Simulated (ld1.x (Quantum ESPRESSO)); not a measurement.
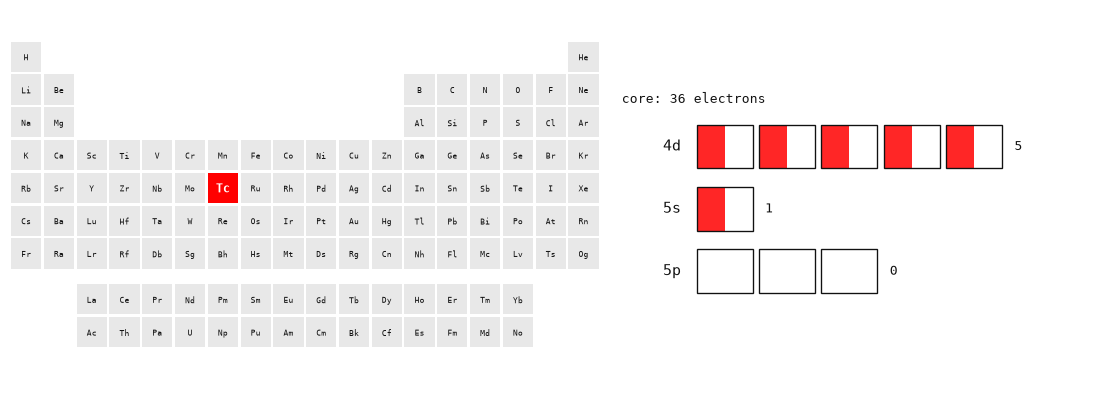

Left, the place of technetium in the periodic table; right, the valence shells of the reference configuration: a box for each of the 2l + 1 orbitals, shaded by the share of the shell that is filled, with the electron count at the right.

# Run report: Tc, pseudopotential generation (part 1 of 2)

Technetium (Tc, Z = 43), core [Kr], reference valence 4d5 5s1 5p0 (an ion of charge +1), valence charge 7. Computed at this level: TM semilocal potential, PBE, scalar-relativistic, made with ld1.x (Quantum ESPRESSO) 7.5.

Input:
```
 &input
   title='Tc', zed=43., rel=1, dft='PBE', iswitch=3,
   config='[Kr] 4d5 4f-2 5s1 5p0',
   nld=4, rlderiv=2.90, eminld=-3.0, emaxld=5.0, deld=0.02
 /
 &inputp
   pseudotype=1, tm=.true., lloc=3,
   nlcc=.false.,
   file_pseudopw='Tc.pp', file_wfcaegen='ae.wfc', file_wfcncgen='nc.wfc'
 /
4
5S  1  0   1.00   0.00  2.45  2.45  0.0
5P  2  1   0.00   0.00  2.60  2.60  0.0
4D  3  2   5.00   0.00  1.45  1.45  0.0
4F  4  3  -2.00   0.39  2.65  2.65  0.0
 &test
   configts(1)='4d5 5s1 5p0'
 /
```

Input of the test run:
```
 &input
   title='Tc', zed=43., rel=1, dft='PBE', iswitch=2,
   config='[Kr] 4d5 4f-2 5s1 5p0'
 /
 &test
   file_pseudo='Tc.pp', nconf=8,
   configts(1)='4d5 5s1 5p0',
   configts(2)='4d5 5s2 5p0',
   configts(3)='4d5 5s0 5p0',
   configts(4)='4d4 5s0 5p0',
   configts(5)='4d5 5s1 5p1',
   configts(6)='4d5 5s1.5 5p0',
   configts(7)='4d4 5s2 5p1',
   configts(8)='4d5.5 5s1.5 5p0'
 /
```

Run as:
```bash
ld1.x < Tc.in > Tc.out
```

Output:
```
     Program LD1 v.7.5
     --------------------------- All-electron run ----------------------------

     Tc
     scalar relativistic calculation

     atomic number is 43.00
     dft =PBE   lsd =0 sic =0 latt =0  beta=0.20 tr2=1.0E-14
     Exchange-correlation= PBE
                           (   1   4   3   4   0   0   0)
     mesh =1231 r(mesh) = 100.86670 a.u. xmin = -7.00 dx = 0.01250
     1 Ry =  13.60569312 eV, c = 137.03599908

     n l     nl                  e(Ry)          e(Ha)          e(eV)
     1 0     1S 1( 2.00)     -1534.3833      -767.1916    -20876.3479
     2 0     2S 1( 2.00)      -219.3864      -109.6932     -2984.9045
     2 1     2P 1( 6.00)      -196.4031       -98.2015     -2672.1998
     3 0     3S 1( 2.00)       -38.6727       -19.3363      -526.1687
     3 1     3P 1( 6.00)       -31.1277       -15.5638      -423.5135
     4 0     4S 1( 2.00)        -5.9493        -2.9746       -80.9441
     4 1     4P 1( 6.00)        -3.8897        -1.9449       -52.9224
     3 2     3D 1(10.00)       -18.9193        -9.4596      -257.4097
     4 2     4D 1( 5.00)        -1.0360        -0.5180       -14.0957
     5 0     5S 1( 1.00)        -0.8374        -0.4187       -11.3936
     5 1     5P 1( 0.00)        -0.5048        -0.2524        -6.8676

     final scf error:  3.1E-15 reached in  27 iterations

     Etot =   -8570.590496 Ry,   -4285.295248 Ha, -116608.824173 eV

     Ekin =    8849.885131 Ry,    4424.942565 Ha,  120408.821264 eV
     Encl =  -20632.205433 Ry,  -10316.102717 Ha, -280715.455578 eV
     Eh   =    3467.790387 Ry,    1733.895194 Ha,   47181.691823 eV
     Exc  =    -256.060581 Ry,    -128.030290 Ha,   -3483.881682 eV

     normalization and overlap integrals

     s(1S/1S) =  1.000000  <r> =   0.0343  <r2> =    0.0016  r(max) =   0.0224
     s(2S/2S) =  1.000000  <r> =   0.1496  <r2> =    0.0264  r(max) =   0.1257
     s(2P/2P) =  1.000000  <r> =   0.1304  <r2> =    0.0208  r(max) =   0.1004
     s(3S/3S) =  1.000000  <r> =   0.4154  <r2> =    0.1976  r(max) =   0.3730
     s(3P/3P) =  1.000000  <r> =   0.4163  <r2> =    0.2016  r(max) =   0.3638
     s(4S/4S) =  1.000000  <r> =   1.0579  <r2> =    1.2681  r(max) =   0.9525
     s(4P/4P) =  1.000000  <r> =   1.1723  <r2> =    1.5746  r(max) =   1.0266
     s(3D/3D) =  1.000000  <r> =   0.3990  <r2> =    0.1910  r(max) =   0.3131
     s(4D/4D) =  1.000000  <r> =   1.6703  <r2> =    3.3788  r(max) =   1.2697
     s(5S/5S) =  1.000000  <r> =   3.0359  <r2> =   10.4413  r(max) =   2.6216
     s(5P/5P) =  1.000000  <r> =   3.8494  <r2> =   16.8694  r(max) =   3.2424

     ------------------------ End of All-electron run ------------------------

     --------------------- Generating NC pseudopotential ---------------------

      Generating local pot.: lloc=3, matching radius rcloc =   2.6500

      Wfc   5S  rcut= 2.432  Using Troullier-Martins method

      Wfc   5P  rcut= 2.622  Using Troullier-Martins method

      Wfc   4D  rcut= 1.439  Using Troullier-Martins method

     ------------------- End of pseudopotential generation -------------------

     --------------------------- All-electron run ----------------------------

     Tc
     scalar relativistic calculation

     atomic number is 43.00
     dft =PBE   lsd =0 sic =0 latt =0  beta=0.20 tr2=1.0E-14
     Exchange-correlation= PBE
                           (   1   4   3   4   0   0   0)
     mesh =1231 r(mesh) = 100.86670 a.u. xmin = -7.00 dx = 0.01250
     1 Ry =  13.60569312 eV, c = 137.03599908

     n l     nl                  e(Ry)          e(Ha)          e(eV)
     1 0     1S 1( 2.00)     -1534.3833      -767.1916    -20876.3479
     2 0     2S 1( 2.00)      -219.3864      -109.6932     -2984.9045
     2 1     2P 1( 6.00)      -196.4031       -98.2015     -2672.1998
     3 0     3S 1( 2.00)       -38.6727       -19.3363      -526.1687
     3 1     3P 1( 6.00)       -31.1277       -15.5638      -423.5135
     4 0     4S 1( 2.00)        -5.9493        -2.9746       -80.9441
     4 1     4P 1( 6.00)        -3.8897        -1.9449       -52.9224
     3 2     3D 1(10.00)       -18.9193        -9.4596      -257.4097
     4 2     4D 1( 5.00)        -1.0360        -0.5180       -14.0957
     5 0     5S 1( 1.00)        -0.8374        -0.4187       -11.3936
     5 1     5P 1( 0.00)        -0.5048        -0.2524        -6.8676

     final scf error:  3.1E-15 reached in  27 iterations

     Etot =   -8570.590496 Ry,   -4285.295248 Ha, -116608.824173 eV

     Ekin =    8849.885131 Ry,    4424.942565 Ha,  120408.821264 eV
     Encl =  -20632.205433 Ry,  -10316.102717 Ha, -280715.455578 eV
     Eh   =    3467.790387 Ry,    1733.895194 Ha,   47181.691823 eV
     Exc  =    -256.060581 Ry,    -128.030290 Ha,   -3483.881682 eV

     normalization and overlap integrals

     s(1S/1S) =  1.000000  <r> =   0.0343  <r2> =    0.0016  r(max) =   0.0224
     s(2S/2S) =  1.000000  <r> =   0.1496  <r2> =    0.0264  r(max) =   0.1257
     s(2P/2P) =  1.000000  <r> =   0.1304  <r2> =    0.0208  r(max) =   0.1004
     s(3S/3S) =  1.000000  <r> =   0.4154  <r2> =    0.1976  r(max) =   0.3730
     s(3P/3P) =  1.000000  <r> =   0.4163  <r2> =    0.2016  r(max) =   0.3638
     s(4S/4S) =  1.000000  <r> =   1.0579  <r2> =    1.2681  r(max) =   0.9525
     s(4P/4P) =  1.000000  <r> =   1.1723  <r2> =    1.5746  r(max) =   1.0266
     s(3D/3D) =  1.000000  <r> =   0.3990  <r2> =    0.1910  r(max) =   0.3131
     s(4D/4D) =  1.000000  <r> =   1.6703  <r2> =    3.3788  r(max) =   1.2697
     s(5S/5S) =  1.000000  <r> =   3.0359  <r2> =   10.4413  r(max) =   2.6216
     s(5P/5P) =  1.000000  <r> =   3.8494  <r2> =   16.8694  r(max) =   3.2424

     ------------------------ End of All-electron run ------------------------

     Computing logarithmic derivative in   2.91558
     Computing logarithmic derivative in   2.91558
     Computing the partial wave expansion
     R is outside the sphere for l=    0 j= 0.00
     R is outside the sphere for l=    1 j= 0.00
     R is outside the sphere for l=    2 j= 0.00
       no projector for channel:   3

     ---------------------- Testing the pseudopotential ----------------------

     Tc
     scalar relativistic calculation

     atomic number is 43.00   valence charge is  7.00
     dft =PBE   lsd =0 sic =0 latt =0  beta=0.20 tr2=1.0E-14
     mesh =1231 r(mesh) = 100.86670 xmin = -7.00 dx = 0.01250

     n l     nl             e AE (Ry)        e PS (Ry)    De AE-PS (Ry)
     3 2     4D   1( 5.00)       -1.03602       -1.03601       -0.00001
     1 0     5S   1( 1.00)       -0.83742       -0.83742        0.00000
     2 1     5P   1( 0.00)       -0.50476       -0.50476       -0.00000

     eps = 8.6E-15  iter =  8

     Etot =   -8570.590496 Ry,   -4285.295248 Ha, -116608.824173 eV
     Etotps =   -22.144292 Ry,     -11.072146 Ha,    -301.288437 eV

     Ekin =      23.464838 Ry,      11.732419 Ha,     319.255391 eV
     Encl =     -58.575985 Ry,     -29.287992 Ha,    -796.966874 eV
     Ehrt =      17.387106 Ry,       8.693553 Ha,     236.563631 eV
     Ecxc =      -4.300740 Ry,      -2.150370 Ha,     -58.514546 eV
     Epseu=      -0.119512 Ry,      -0.059756 Ha,      -1.626038 eV

     ---------------------- End of pseudopotential test ----------------------
```

Output of the test run (extracts):
```
     ---------------------- Testing the pseudopotential ----------------------

     Tc
     scalar relativistic calculation

     atomic number is 43.00   valence charge is  7.00
     dft =PBE   lsd =0 sic =0 latt =0  beta=0.20 tr2=1.0E-14
     mesh =1231 r(mesh) = 100.86670 xmin = -7.00 dx = 0.01250

     n l     nl             e AE (Ry)        e PS (Ry)    De AE-PS (Ry)
     3 2     4D   1( 5.00)       -1.03602       -1.03601       -0.00001
     1 0     5S   1( 1.00)       -0.83742       -0.83742        0.00000
     2 1     5P   1( 0.00)       -0.50476       -0.50476       -0.00000

     eps = 5.7E-15  iter = 34

     Etot =   -8570.590496 Ry,   -4285.295248 Ha, -116608.824173 eV
     Etotps =   -22.144292 Ry,     -11.072146 Ha,    -301.288439 eV

     Ekin =      23.464838 Ry,      11.732419 Ha,     319.255389 eV
     Encl =     -58.575985 Ry,     -29.287992 Ha,    -796.966875 eV
     Ehrt =      17.387106 Ry,       8.693553 Ha,     236.563631 eV
     Ecxc =      -4.300740 Ry,      -2.150370 Ha,     -58.514546 eV
     Epseu=      -0.119512 Ry,      -0.059756 Ha,      -1.626038 eV

     ---------------------- End of pseudopotential test ----------------------

     ---------------------- Testing the pseudopotential ----------------------

     Tc
     scalar relativistic calculation

     atomic number is 43.00   valence charge is  7.00
     dft =PBE   lsd =0 sic =0 latt =0  beta=0.20 tr2=1.0E-14
     mesh =1231 r(mesh) = 100.86670 xmin = -7.00 dx = 0.01250

     n l     nl             e AE (Ry)        e PS (Ry)    De AE-PS (Ry)
     3 2     4D   1( 5.00)       -0.48964       -0.49236        0.00272
     1 0     5S   1( 2.00)       -0.37064       -0.37202        0.00138
     2 1     5P   1( 0.00)       -0.10285       -0.10349        0.00064

     eps = 9.9E-15  iter = 23

     Etot =   -8571.189731 Ry,   -4285.594865 Ha, -116616.977176 eV
     Etotps =   -22.744670 Ry,     -11.372335 Ha,    -309.457005 eV
     dEtot_ae =      -0.599235 Ry
     dEtot_ps =      -0.600379 Ry,   Delta E=       0.001144 Ry

     Ekin =      22.996084 Ry,      11.498042 Ha,     312.877661 eV
     Encl =     -62.196041 Ry,     -31.098020 Ha,    -846.220242 eV
     Ehrt =      20.913887 Ry,      10.456944 Ha,     284.547933 eV
     Ecxc =      -4.665016 Ry,      -2.332508 Ha,     -63.470772 eV
     Epseu=       0.206415 Ry,       0.103207 Ha,       2.808416 eV

     ---------------------- End of pseudopotential test ----------------------

     ---------------------- Testing the pseudopotential ----------------------

     Tc
     scalar relativistic calculation

     atomic number is 43.00   valence charge is  7.00
     dft =PBE   lsd =0 sic =0 latt =0  beta=0.20 tr2=1.0E-14
     mesh =1231 r(mesh) = 100.86670 xmin = -7.00 dx = 0.01250

     n l     nl             e AE (Ry)        e PS (Ry)    De AE-PS (Ry)
     3 2     4D   1( 5.00)       -1.65381       -1.64632       -0.00749  !
     1 0     5S   1( 0.00)       -1.35329       -1.34431       -0.00898  !
     2 1     5P   1( 0.00)       -0.96265       -0.95613       -0.00653  !

     eps = 6.2E-15  iter = 11

     Etot =   -8569.498933 Ry,   -4284.749466 Ha, -116593.972698 eV
     Etotps =   -21.056166 Ry,     -10.528083 Ha,    -286.483739 eV
     dEtot_ae =       1.091563 Ry
     dEtot_ps =       1.088125 Ry,   Delta E=       0.003438 Ry

     Ekin =      24.028149 Ry,      12.014074 Ha,     326.919615 eV
     Encl =     -54.443182 Ry,     -27.221591 Ha,    -740.737229 eV
     Ehrt =      13.968686 Ry,       6.984343 Ha,     190.053655 eV
     Ecxc =      -3.925153 Ry,      -1.962577 Ha,     -53.404428 eV
     Epseu=      -0.684666 Ry,      -0.342333 Ha,      -9.315352 eV

     ---------------------- End of pseudopotential test ----------------------

     ---------------------- Testing the pseudopotential ----------------------

     Tc
     scalar relativistic calculation

     atomic number is 43.00   valence charge is  7.00
     dft =PBE   lsd =0 sic =0 latt =0  beta=0.20 tr2=1.0E-14
     mesh =1231 r(mesh) = 100.86670 xmin = -7.00 dx = 0.01250

     n l     nl             e AE (Ry)        e PS (Ry)    De AE-PS (Ry)
     3 2     4D   1( 4.00)       -2.58376       -2.58324       -0.00053
     1 0     5S   1( 0.00)       -2.04005       -2.02043       -0.01963  !
     2 1     5P   1( 0.00)       -1.57145       -1.55805       -0.01340  !

     eps = 1.8E-15  iter =  9

     Etot =   -8567.389098 Ry,   -4283.694549 Ha, -116565.266936 eV
     Etotps =   -18.950802 Ry,      -9.475401 Ha,    -257.838800 eV
     dEtot_ae =       3.201398 Ry
     dEtot_ps =       3.193490 Ry,   Delta E=       0.007908 Ry

     Ekin =      21.217662 Ry,      10.608831 Ha,     288.680996 eV
     Encl =     -45.830219 Ry,     -22.915110 Ha,    -623.551902 eV
     Ehrt =       9.526418 Ry,       4.763209 Ha,     129.613526 eV
     Ecxc =      -3.138243 Ry,      -1.569121 Ha,     -42.697969 eV
     Epseu=      -0.726420 Ry,      -0.363210 Ha,      -9.883452 eV

     ---------------------- End of pseudopotential test ----------------------

     ---------------------- Testing the pseudopotential ----------------------

     Tc
     scalar relativistic calculation

     atomic number is 43.00   valence charge is  7.00
     dft =PBE   lsd =0 sic =0 latt =0  beta=0.20 tr2=1.0E-14
     mesh =1231 r(mesh) = 100.86670 xmin = -7.00 dx = 0.01250

     n l     nl             e AE (Ry)        e PS (Ry)    De AE-PS (Ry)
     3 2     4D   1( 5.00)       -0.59076       -0.59309        0.00233
     1 0     5S   1( 1.00)       -0.43818       -0.43903        0.00085
     2 1     5P   1( 1.00)       -0.15415       -0.15475        0.00060

     eps = 8.8E-15  iter = 28

     Etot =   -8570.913814 Ry,   -4285.456907 Ha, -116613.223141 eV
     Etotps =   -22.468187 Ry,     -11.234093 Ha,    -305.695257 eV
     dEtot_ae =      -0.323318 Ry
     dEtot_ps =      -0.323895 Ry,   Delta E=       0.000577 Ry

     Ekin =      23.419651 Ry,      11.709826 Ha,     318.640586 eV
     Encl =     -61.554980 Ry,     -30.777490 Ha,    -837.498163 eV
     Ehrt =      20.248078 Ry,      10.124039 Ha,     275.489139 eV
     Ecxc =      -4.556049 Ry,      -2.278025 Ha,     -61.988205 eV
     Epseu=      -0.024888 Ry,      -0.012444 Ha,      -0.338614 eV

     ---------------------- End of pseudopotential test ----------------------
```

(Continued in part 2.) Outcome of the run: generated.

Run time: the calculation behind this took 1.8 s on one thread (processor not recorded).
